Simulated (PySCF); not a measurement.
# C6H3ClF (SMILES Fc1c[c]ccc1Cl) (doublet): what the fields show

Input file:

```
{"job": {"kind": "epr", "basis": "pcH-1"}, "charge": 0, "multiplicity": 2}
F      2.437748     0.742645    -0.339578
C      1.201762     0.239954    -0.196924
C      0.989894    -1.112279    -0.453113
C     -0.281885    -1.572356    -0.293481
C     -1.351582    -0.820978     0.093852
C     -1.122289     0.529933     0.345960
C      0.150657     1.059383     0.201139
Cl     0.437928     2.735237     0.516099
H      1.816754    -1.732596    -0.760720
H     -2.339909    -1.236285     0.205992
H     -1.933654     1.170012     0.654811
```

Launched as:

```sh
OMP_NUM_THREADS=1 python probes_run.py task.json out
```

Geometry: GFN2-xTB.

Computed with UKS B3LYP, pcH-1 on C Cl F H, non-relativistic, mean-field spin-orbit, GIAO (PySCF).

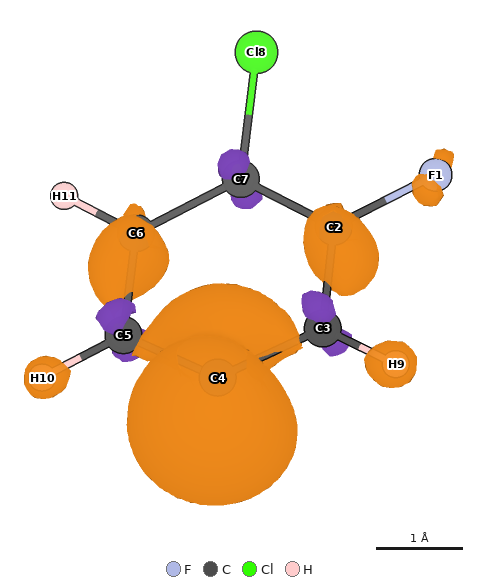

Figure 1. Isosurfaces of the spin density (α minus β) at +0.03 (orange) and −0.03 e/Å³ (purple), seen at a tilt.

Question: Where is the unpaired spin?

Answer: The unpaired spin (1 electron) lies mostly on C4 (about 0.8), in electrons by Hirshfeld's partition.

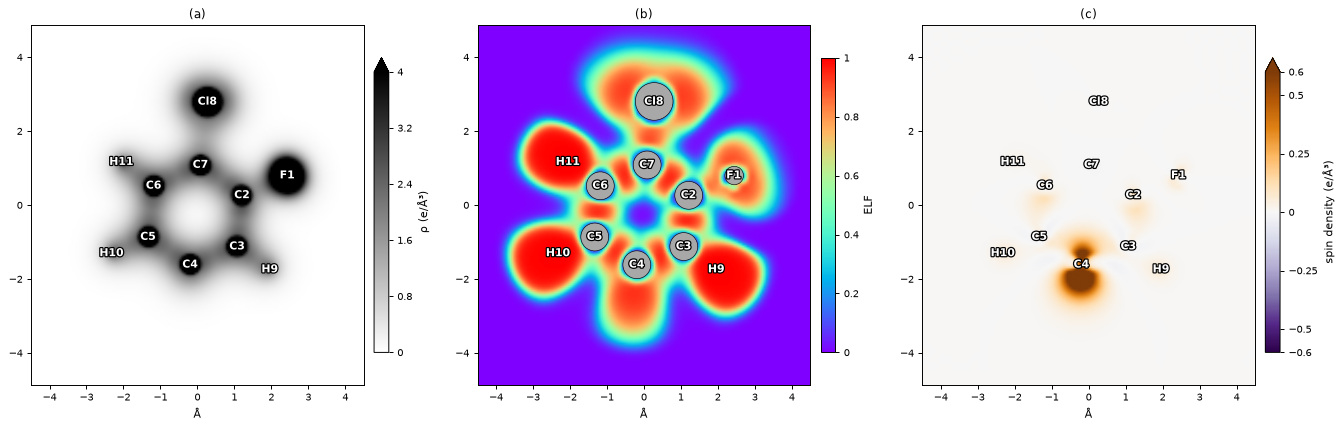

Figure 2. (a) electron density; (b) ELF; (c) spin density on the molecular plane. Grey discs cover the atomic cores in the ELF map.

Question: Read the bonding off the picture.

Answer:
- The plane passes through F, C, Cl and H nuclei.
- C–F (1.34 Å): the density is about 2.3 e/Å³ at the midpoint; the ELF peaks at about 0.85 between the atoms (a polar covalent bond).
- C–C (1.36 Å): the density is about 2.2 e/Å³ at the midpoint; the ELF peaks at about 0.95 between the atoms (a covalent bond).
- C–Cl (1.73 Å): ρ at the midpoint is about 1.4 e/Å³; the ELF peaks at about 0.90 between the atoms (localised, covalent bonding).
- C–H (1.08 Å): the density is about 2.1 e/Å³ at the midpoint; the ELF climbs to about 1 towards the hydrogen, as it does in any bond to H; a covalent bond by its length.
- The ELF also peaks beside C4, F1 and Cl8, away from the bonds: non-bonding electrons, paired or unpaired.

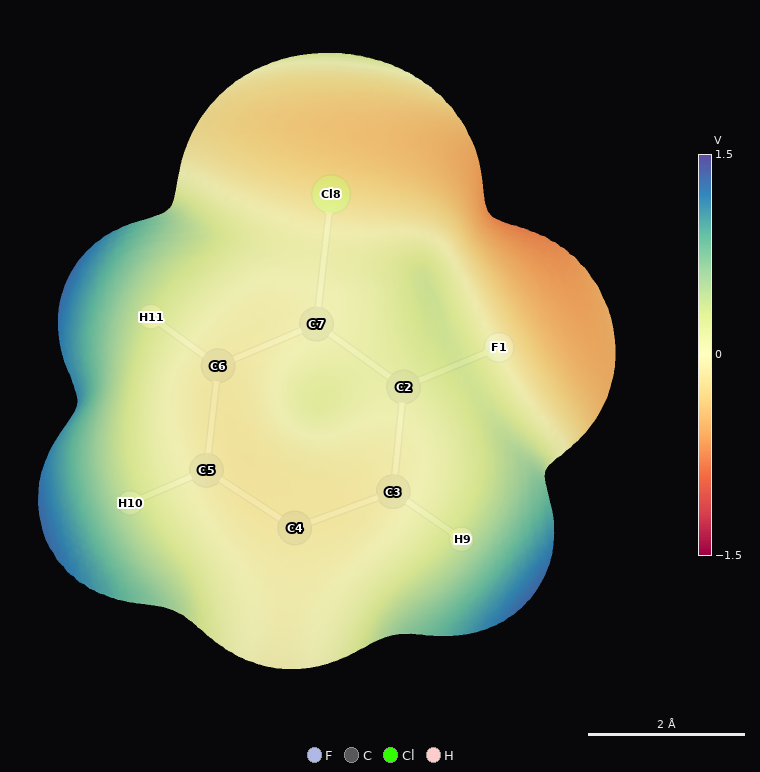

Figure 3. The molecular electrostatic potential painted on the density surface at 0.002 e/bohr³, seen at a tilt; red is negative and blue positive.

Question: Describe the electrostatic potential map.

Answer: The most negative region (about −0.8 V) lies over F1, the most positive (about +1.3 V) over H9, H10 and H11. Cl8 shows a σ-hole: about +0.6 V at the tip opposite its bond, against about −0.4 V on its flanks.

The PySCF run behind this (11 atoms in its input) needed 61 s of wall time on one thread of Arm Neoverse V1, with a peak memory of 0.86 GiB. The host was shared, so the time is rough.
